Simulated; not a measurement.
# Layer-resolved density of states of Y/W(100)

The density of states of Y/W(100), projected onto the atoms of each layer (PBE, 6 × 6 k-points in the plane). Symbols along the top name the layers, the dashed line is the Fermi level. The brightest or darkest 1 % of values share one colour.

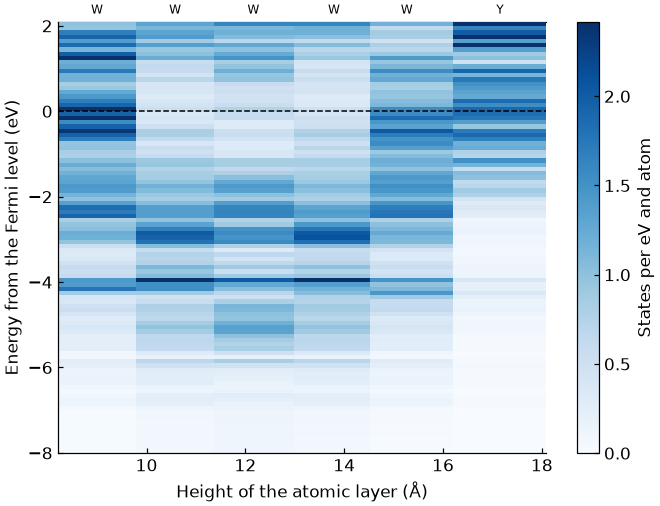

Within 1 eV of the Fermi level the W layer at 9.0 Å has the most states, 1.59 per eV and atom, and the W layers at 10.6 and 13.8 Å the fewest, 0.50. There is one Y atom to 39.9 Å² of surface. Y sits on the upper face alone, in hollows; whether it would rather sit elsewhere isn't told here. The lower face is bare. Only some of the empty bands were computed, so the map stops below the last of them and may lack states near its top. Spin–orbit coupling is left out.

Measured cost: 5.5 min on 4 threads of AMD EPYC 9R14 (Zen 4), shared host (relaxation of atoms and DOS, PBE, YW20, 21 atoms, k-mesh 6×6×1, cutoff 420 eV).
